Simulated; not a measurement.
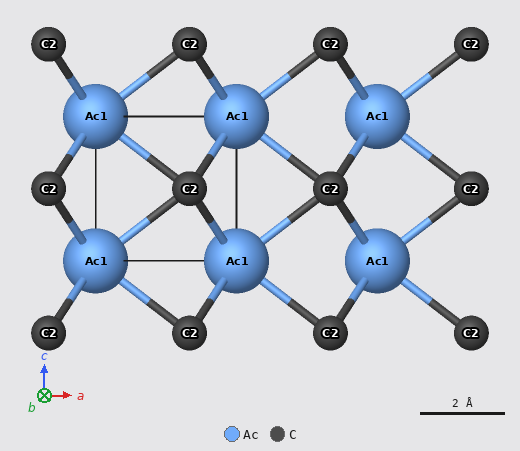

Starting structure of solid AcC (built on the WC type) (coarse preliminary run). Style: ball-and-stick. Shown: the cell of the calculation, repeated 2 × 1 × 1 with one cell outlined, along the b axis.

Case: volume 22.750 Å^3/atom.

Computed with DFT PBE, scalar-relativistic, plane waves, PAW.

The input:
```yaml
crystal:
  lattice:
    - [3.8976280627, -1.0e-10, 0.0]
    - [-1.9488140312, 3.3754449168, 0.0]
    - [0.0, 0.0, 3.4584027317]
  atoms:
    - { symbol: Ac, position: [0.0, 0.0, 0.0] }
    - { symbol: C, position: [0.6666666667, 0.3333333333, 0.5] }
basis:
  ecutwfc: 600
  ecutrho_ratio: 5
kpoints:
  mp_grid: { grid: [6, 6, 6] }
hamiltonian:
  xc: pbe
scf:
  occupations: { method: gaussian, width: 0.05 }
output:
  forces: true
  stress: true
  eigenvalues: true
relax:
  f_tol: 0.04
  max_steps: 40
  cell: { stress_tol: 0.4, fix: [volume] }
```

Run as
```bash
dft run input.yaml --threads 2 --pin off --max-ram 3072MiB --backend cpu --events-out ev --progress --plain --runs-dir out
```

Question: Predict the outcome.

Answer: The atoms keep their places relative to the cell (all moves are under 0.005 Å). The drawn cell changes at constant volume: a = b 3.898 → 3.873 Å (−0.6 %), c 3.458 → 3.503 Å (+1.3 %). Some distances before and after: Ac1–Ac1 3.458 → 3.503 Å. The space group stays P-6m2 (No. 187). After 1 accepted move (3 points after the start) the energy has fallen by 2.8 meV per atom. All forces vanish by symmetry, so only the cell relaxes. Pressure: −2.57 GPa at the start and −2.81 GPa at the end. The line search rejected the trial step at point 1 of the run. The SCF was repeated once at an unchanged geometry on a basis and grid sized afresh for the cell, which shifted the energy by less than 0.05 meV per atom at most.

The structure at the end:

```
CELL_PARAMETERS angstrom
3.87259 0.00000 0.00000
-1.93630 3.35376 0.00000
0.00000 0.00000 3.50326
ATOMIC_POSITIONS crystal
Ac 0.00000 0.00000 0.00000
C 0.66667 0.33333 0.50000
```

After the run, drawn alike:

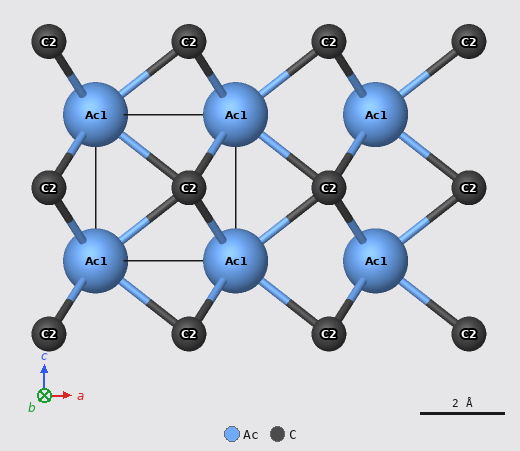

Run time: the PBE fixed-volume relaxation behind this (2 atoms in its input) took 6.8 s on 2 threads of Intel Xeon 6975P-C (Granite Rapids), with a peak memory of 0.49 GiB. The host was shared with other jobs. The program was a development build.
